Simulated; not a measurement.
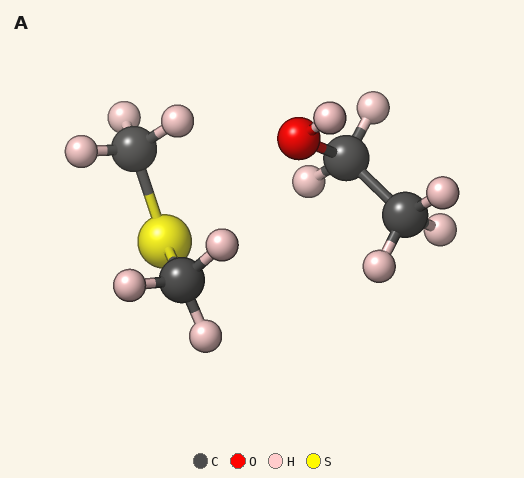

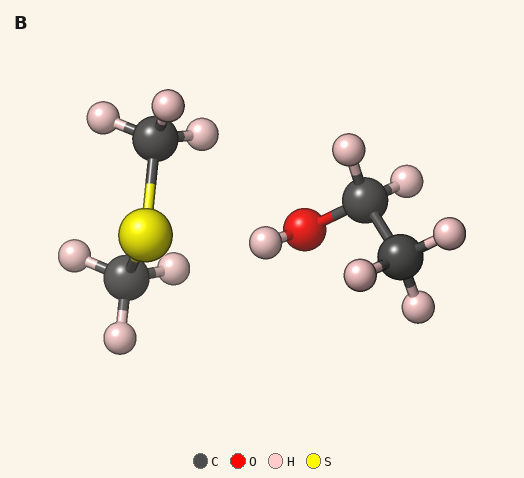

2 stationary structures of one formula. Geometries: PBE-D4/def2-SVP. Electronic energies: PBE-D4/def2-SVP, without zero-point energy. No frequency run is at hand to confirm each as a minimum.

### Are they conformers, stereoisomers or constitutional isomers?

They are conformers of C4H12OS: `CCO.CSC`.

### Which structure is the most stable?

B is lowest; A lies 2.4 kcal/mol above it.

Of two timed runs behind this (inputs of 18 atoms), the shorter needed 41 s of wall time and the longer 1.9 min, on 2 threads of AMD EPYC 7R13. The hosts were shared, so the times are rough. The program was a development build.
